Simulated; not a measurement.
## SiNH3 (SMILES [N][SiH3]): the electronic atomisation energy, rung by rung

SiNH3: 5 atoms, total charge 0, spin state triplet. SMILES: `[N][SiH3]`. Geometry: relaxed at GFN2-xTB.

Quantity: the electronic atomisation energy, in eV. The values are calculated. Electronic energies at fixed atoms, without zero-point motion or spin-orbit coupling.

| level | kind | program | value (eV) | less FCI/STO-3G | CPU time (all runs) |
| --- | --- | --- | --- | --- | --- |
| UHF/STO-3G | Hartree–Fock | unnamed code | 12.21 | -1.67 | 0.16 s |
| U-revPBE/STO-3G | GGA | unnamed code | 16.51 | +2.63 | 2.1 s |
| UBLYP/STO-3G | GGA | unnamed code | 16.89 | +3.01 | 2 s |
| UPBE0/STO-3G | global hybrid | unnamed code | 16.40 | +2.52 | 2.2 s |
| U-wB97M-V/STO-3G | range-separated hybrid | unnamed code | 17.01 | +3.13 | 25 s |
| UCCSD(T)/STO-3G | coupled cluster or CI | unnamed code | 13.87 | -0.01 | 0.32 s |
| UCCSDT(Q)/STO-3G | coupled cluster or CI | unnamed code | 13.88 | 0.00 | 1.2 s |
| FCI/STO-3G | exact in the basis | unnamed code | 13.88 | 0.00 | 1.2 s |

FCI/STO-3G is exact within its basis and frozen core, so for wave-function methods in that basis the difference is their error; functionals converge differently with the basis, so for them it is only a difference. The values span 12.21 to 17.01 eV. All rows use very small basis sets, so even the best lies far from the true value. Times are those of the runs behind each value, whatever else they computed, on shared processors: orders of magnitude only.

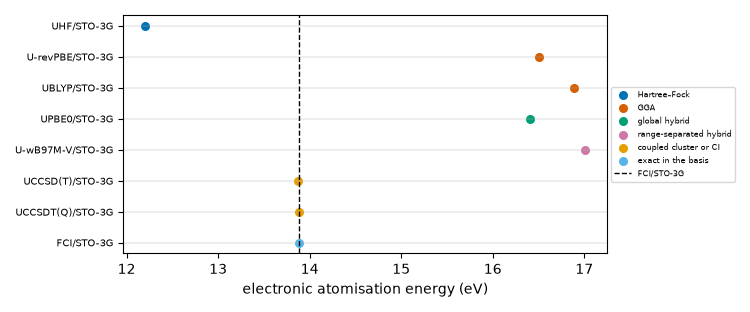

The values of the table, level by level.

Hardware used for the timed runs behind this: one thread of Arm Neoverse V1. The hosts were shared with other jobs. The program was a development build.
